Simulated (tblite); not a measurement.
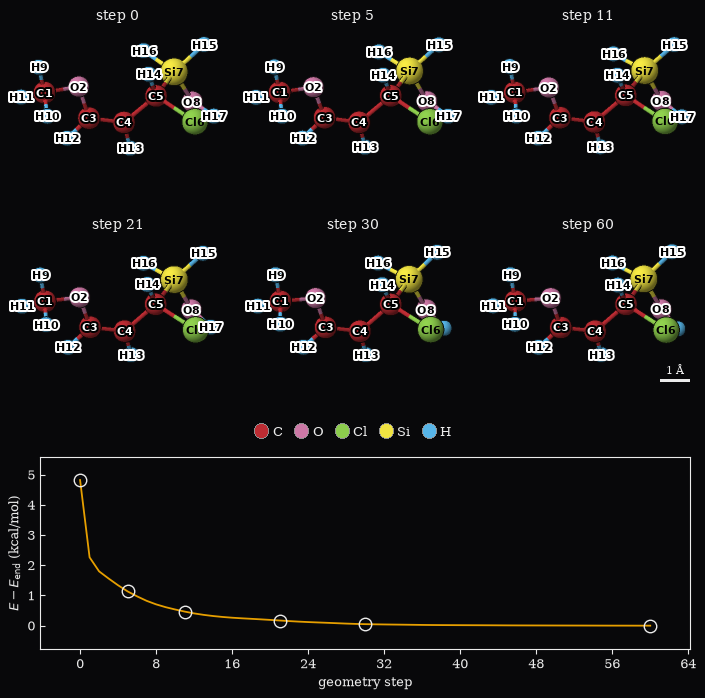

Frames of a relaxation of C4H9ClO2Si, marked on the history of the run. A ball-and-stick model, seen from a free direction.

All numbers below come from GFN2-xTB geometry optimisation, gas phase (tblite 0.8.0). 

> What happens along the run?

After 60 geometry steps the energy has fallen by 4.82 kcal/mol. H17 moves most after the best rigid fit: 0.26 Å. Largest moves by element: H 0.26 Å, O 0.15 Å, Cl 0.07 Å, Si 0.07 Å, C 0.07 Å. Among the contacts that change: Si7–O8 1.671 → 1.619 Å, C5–Si7 1.880 → 1.923 Å, C1–O2 1.438 → 1.407 Å, C4–H13 1.109 → 1.078 Å. Bond angles that change, for instance: H15–Si7–H16 107.4° → 115.3°, Si7–O8–H17 115.0° → 120.7°, O8–Si7–H15 106.8° → 111.8°. Cost: 0.5 s on 1 thread of Arm Neoverse V1, on a shared host. From step 0 to 5: Si7 moves most (0.05 Å), energy −3.69 kcal/mol. From step 5 to 11: H16 moves most (0.09 Å), energy −0.67 kcal/mol. From step 11 to 21: H atoms move most (0.07 Å), energy −0.30 kcal/mol. From step 21 to 30: H17 moves most (0.08 Å), energy −0.12 kcal/mol. From step 30 to 60: H17 moves most (0.07 Å), energy −0.05 kcal/mol.

```
step  E − E(0), kcal/mol
   0                0.00
   1               -2.56
   2               -3.02
   3               -3.26
   4               -3.49
   5               -3.69
   6               -3.85
   7               -4.00
   8               -4.12
   9               -4.21
  10               -4.29
  13               -4.47
  15               -4.54
  18               -4.60
  21               -4.65
  23               -4.69
  26               -4.73
  28               -4.76
  31               -4.78
  34               -4.79
  36               -4.80
  39               -4.81
  42               -4.81
  44               -4.81
  47               -4.82
  49               -4.82
  52               -4.82
  55               -4.82
  57               -4.82
  60               -4.82
```
